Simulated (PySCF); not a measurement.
Run report: CF₅MoNO, geometry relaxation

- system: CF₅MoNO (Mo(NCO)F5), SMILES O=C=[N][Mo]([F])([F])([F])([F])[F]
- method: PBE0-D3(BJ)/def2-SVP geometry optimisation, gas phase (PySCF 2.14.0)

It belongs to a series of runs on one base structure; here: one ligand: F to NCO.

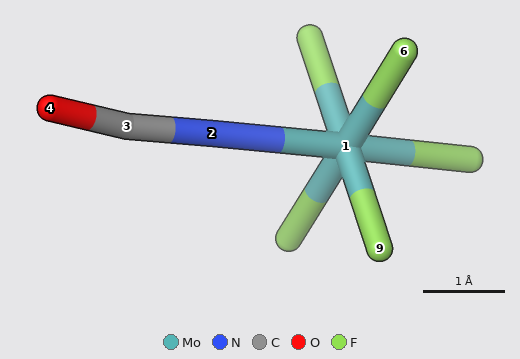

Figure 1. The starting structure (stick view, seen at a tilt; atoms are numbered from 1 in the order of the input). Sticks mark near contacts.

Summary

```csv
quantity,value
outcome,converged
total energy,−734.511153 hartree
dipole moment,2.32 D
point group,C4v
hardware,"1 CPU thread, shared host"
wall time,1.8 min
peak memory,0.55 GiB
```

The run takes a singlet; with an open-shell metal another spin state may lie lower.

The input
```
{"job": {"xc": "PBE0", "basis": "def2-SVP", "d3": "d3bj", "grid": 1, "maxiter": 30, "shake": 0.03, "kind": "geom"}, "charge": 0, "multiplicity": 1}
Mo     0.060920    -0.075650    -0.793520
N     -0.016420    -0.022210     1.065610
C     -0.059470    -0.012410     2.248420
O      0.100620     0.003370     3.412320
F     -0.008870    -0.005650    -2.610200
F      1.735170     0.017110    -0.853980
F     -1.718940    -0.009170    -0.847240
F      0.038370     1.764860    -0.850430
F      0.001350    -1.729690    -0.796640
```

The first line tells a small driver script what to run in PySCF; the rest is the geometry in Å.

Run as:
```bash
OMP_NUM_THREADS=1 python <driver script> task.json out
```

What the program printed
```
step   0  E = -734.45952986  max force = 0.169883
step   1  E = -734.50602322  max force = 0.039824
step   2  E = -734.50744760  max force = 0.021267
step   3  E = -734.51083341  max force = 0.004725
step   4  E = -734.51106260  max force = 0.002869
step   5  E = -734.51081951  max force = 0.003402
step   6  E = -734.51110606  max force = 0.002309
step   7  E = -734.51114382  max force = 0.000626
step   8  E = -734.51110659  max force = 0.001432
step   9  E = -734.51114489  max force = 0.000630
step  10  E = -734.51115259  max force = 0.000292
optimisation converged
```

Trajectory as extended XYZ (Å, eV, eV/Å), 11 frames, from step=0 to step=10
```
9
Properties=species:S:1:pos:R:3:forces:R:3 step=0 energy=-19985.66178
Mo    0.0609   -0.0756   -0.7935   -5.0717   8.3279  -0.8440
N    -0.0164   -0.0222    1.0656   -0.2912  -0.1271  -0.9637
C    -0.0595   -0.0124    2.2484    1.3426   0.2002   4.5240
O     0.1006    0.0034    3.4123   -0.8836  -0.0448  -1.3707
F    -0.0089   -0.0056   -2.6102    0.1382  -0.2845  -1.0238
F     1.7352    0.0171   -0.8540    7.2655   0.0794  -0.1950
F    -1.7189   -0.0092   -0.8472   -2.4551   0.0498  -0.0709
F     0.0384    1.7649   -0.8504   -0.0180   0.5348   0.1446
F     0.0014   -1.7297   -0.7966   -0.0268  -8.7357  -0.2006
9
Properties=species:S:1:pos:R:3:forces:R:3 step=1 energy=-19986.92693
Mo    0.0453   -0.0652   -0.8181   -1.3613   2.0478  -0.0883
N     0.0034    0.0008    1.0955   -0.2139  -0.5876  -0.8927
C    -0.0267    0.0284    2.3026    0.7742   0.1059   1.3543
O     0.0692    0.0576    3.4623   -0.4602  -0.0186  -0.6443
F    -0.0241    0.0005   -2.6583    0.2816   0.0339   0.4075
F     1.8501   -0.0425   -0.8587    0.5275   0.0717  -0.0813
F    -1.7863    0.0280   -0.8867    0.1203  -0.4085   0.1211
F    -0.0297    1.7863   -0.7535    0.4102  -0.5603  -0.3610
F     0.0315   -1.8633   -0.9109   -0.0786  -0.6843   0.1847
9
Properties=species:S:1:pos:R:3:forces:R:3 step=2 energy=-19986.96569
Mo    0.0400   -0.0327   -0.8131   -0.6686   1.0936  -0.1661
N     0.0062   -0.0209    1.1003   -0.0215   0.1916  -0.3756
C    -0.0251   -0.0224    2.3148    0.4876   0.0592   0.3362
O     0.0289   -0.0224    3.4719   -0.2874  -0.0157  -0.1982
F    -0.0250    0.0143   -2.6475    0.0742  -0.4870   0.1948
F     1.8562    0.0646   -0.9053    0.0968  -0.4046   0.1200
F    -1.7950   -0.0056   -0.8432    0.2439   0.0804   0.0045
F     0.0623    1.8063   -0.9392   -0.2091  -0.3703   0.4370
F    -0.0158   -1.8507   -0.7643    0.2840  -0.1473  -0.3525
9
Properties=species:S:1:pos:R:3:forces:R:3 step=3 energy=-19987.05782
Mo    0.0282   -0.0254   -0.8162   -0.1998   0.1884   0.0803
N     0.0222   -0.0060    1.0852   -0.0156  -0.0709   0.2429
C    -0.0002    0.0052    2.3027    0.1475   0.0143  -0.1929
O     0.0052    0.0152    3.4577   -0.0850   0.0023   0.0883
F    -0.0157   -0.0059   -2.6391    0.0754  -0.0870  -0.1957
F     1.8506    0.0004   -0.8861    0.0570  -0.0873   0.0120
F    -1.7976   -0.0013   -0.8538   -0.0534  -0.0587   0.0308
F     0.0240    1.7974   -0.8426    0.0220   0.1554  -0.0149
F     0.0160   -1.8490   -0.8335    0.0519  -0.0563  -0.0507
9
Properties=species:S:1:pos:R:3:forces:R:3 step=4 energy=-19987.06406
Mo    0.0234   -0.0150   -0.8166   -0.1037   0.1475  -0.0141
N     0.0251   -0.0057    1.0899   -0.0081   0.0099   0.0209
C     0.0051    0.0034    2.3067    0.0265   0.0010  -0.0992
O    -0.0084    0.0114    3.4622   -0.0147   0.0004   0.0461
F    -0.0009   -0.0153   -2.6471    0.0405  -0.0356   0.0584
F     1.8470   -0.0222   -0.8771    0.0224   0.0535   0.0053
F    -1.8031    0.0003   -0.8585    0.0156  -0.0796   0.0305
F     0.0141    1.8130   -0.8543    0.0769  -0.0653   0.0045
F     0.0305   -1.8394   -0.8307   -0.0553  -0.0318  -0.0525
9
Properties=species:S:1:pos:R:3:forces:R:3 step=5 energy=-19987.05745
Mo    0.0171   -0.0147   -0.8176    0.0799   0.0582  -0.0349
N     0.0238   -0.0026    1.0915    0.0103  -0.1036  -0.1140
C     0.0056    0.0124    2.3074   -0.0792  -0.0090   0.0061
O    -0.0248    0.0261    3.4631    0.0481   0.0036  -0.0010
F     0.0127   -0.0273   -2.6515   -0.0299   0.1228   0.1749
F     1.8423   -0.0046   -0.8743   -0.0118  -0.0886   0.0214
F    -1.8094   -0.0331   -0.8578    0.0578   0.1120   0.0010
F     0.0483    1.8149   -0.8217   -0.1391  -0.1234  -0.1479
F     0.0173   -1.8404   -0.8646    0.0640   0.0280   0.0943
9
Properties=species:S:1:pos:R:3:forces:R:3 step=6 energy=-19987.06524
Mo    0.0217   -0.0167   -0.8168   -0.0502   0.1187  -0.0139
N     0.0245   -0.0044    1.0900    0.0053  -0.0521  -0.0264
C     0.0052    0.0076    2.3063    0.0016  -0.0006  -0.0235
O    -0.0119    0.0184    3.4621   -0.0005   0.0019   0.0092
F     0.0010   -0.0194   -2.6478    0.0156   0.0242   0.0745
F     1.8458   -0.0101   -0.8795    0.0072  -0.0359   0.0185
F    -1.8049   -0.0146   -0.8554    0.0286   0.0125   0.0133
F     0.0307    1.8115   -0.8388   -0.0292  -0.0658  -0.0632
F     0.0207   -1.8417   -0.8458    0.0215  -0.0028   0.0115
9
Properties=species:S:1:pos:R:3:forces:R:3 step=7 energy=-19987.06627
Mo    0.0203   -0.0128   -0.8163    0.0114  -0.0188   0.0135
N     0.0236   -0.0056    1.0889   -0.0217   0.0008   0.0186
C     0.0056    0.0040    2.3051   -0.0055  -0.0018  -0.0028
O    -0.0119    0.0129    3.4610    0.0057  -0.0002  -0.0001
F     0.0073   -0.0169   -2.6444    0.0262  -0.0045  -0.0219
F     1.8456   -0.0126   -0.8654   -0.0051  -0.0076  -0.0077
F    -1.8053   -0.0118   -0.8610   -0.0022   0.0006   0.0322
F     0.0255    1.8121   -0.8530   -0.0089   0.0246  -0.0123
F     0.0222   -1.8388   -0.8406    0.0002   0.0068  -0.0195
9
Properties=species:S:1:pos:R:3:forces:R:3 step=8 energy=-19987.06526
Mo    0.0235   -0.0106   -0.8152    0.0222  -0.0608  -0.0009
N     0.0189   -0.0065    1.0899    0.0565   0.0175   0.0105
C    -0.0019    0.0018    2.3060   -0.0046  -0.0011   0.0154
O    -0.0222    0.0097    3.4619    0.0029  -0.0017  -0.0069
F     0.0162   -0.0141   -2.6428   -0.0470  -0.0089  -0.0426
F     1.8485   -0.0174   -0.8793   -0.0075   0.0276   0.0736
F    -1.8020   -0.0093   -0.8448   -0.0163  -0.0181  -0.0430
F     0.0232    1.8137   -0.8579    0.0193   0.0369   0.0104
F     0.0284   -1.8368   -0.8433   -0.0254   0.0087  -0.0164
9
Properties=species:S:1:pos:R:3:forces:R:3 step=9 energy=-19987.06630
Mo    0.0217   -0.0124   -0.8159    0.0079  -0.0187   0.0052
N     0.0217   -0.0058    1.0894    0.0162   0.0053   0.0089
C     0.0026    0.0036    2.3056   -0.0023  -0.0011   0.0045
O    -0.0155    0.0123    3.4615    0.0026  -0.0007  -0.0023
F     0.0102   -0.0163   -2.6441   -0.0087  -0.0063  -0.0201
F     1.8467   -0.0148   -0.8737   -0.0043   0.0070   0.0324
F    -1.8040   -0.0104   -0.8526   -0.0046  -0.0098  -0.0049
F     0.0244    1.8126   -0.8546    0.0045   0.0191  -0.0049
F     0.0249   -1.8383   -0.8412   -0.0113   0.0054  -0.0187
9
Properties=species:S:1:pos:R:3:forces:R:3 step=10 energy=-19987.06651
Mo    0.0210   -0.0125   -0.8160    0.0054  -0.0056   0.0033
N     0.0216   -0.0058    1.0895   -0.0004   0.0017   0.0013
C     0.0035    0.0037    2.3056    0.0002  -0.0008   0.0039
O    -0.0132    0.0125    3.4615    0.0018  -0.0008  -0.0018
F     0.0105   -0.0163   -2.6447    0.0040  -0.0031  -0.0074
F     1.8461   -0.0142   -0.8684   -0.0029   0.0025   0.0150
F    -1.8047   -0.0113   -0.8560   -0.0010  -0.0050   0.0081
F     0.0244    1.8129   -0.8544   -0.0003   0.0071  -0.0078
F     0.0235   -1.8383   -0.8428   -0.0067   0.0040  -0.0148
```

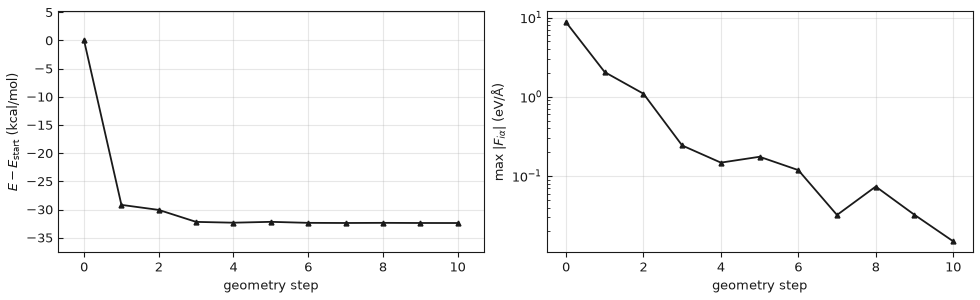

Figure 2. Progress of the relaxation, step by step (steps are counted from 0).

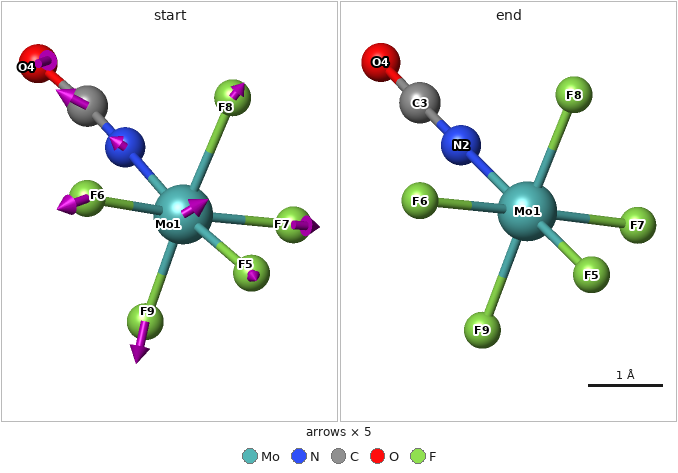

Figure 3. Before (left) and after (right) the relaxation, at one scale (ball-and-stick view, seen at a tilt). The pink arrows give the displacements, magnified 5 times. F9 moves most after the best rigid fit: 0.12 Å. By element the largest moves are F 0.12 Å, O 0.10 Å, C 0.10 Å, Mo 0.08 Å, N 0.05 Å. Distances before and after: Mo1–F9 1.655 → 1.826 Å, Mo1–F6 1.678 → 1.826 Å, Mo1–F7 1.782 → 1.826 Å, Mo1–N2 1.862 → 1.906 Å. Among the angles that change: N2–C3–O4 170.1° → 180.0°, N2–Mo1–F5 174.0° → 179.7°, F6–Mo1–F9 95.2° → 89.8°. The energy falls by 32.4 kcal/mol in 10 geometry steps. The largest force component goes from 8.7 to 0.015 eV/Å. (Atoms are counted from 1 in the order of the input.)

Hardware used: one thread of Arm Neoverse V2. The machine was shared with other jobs.
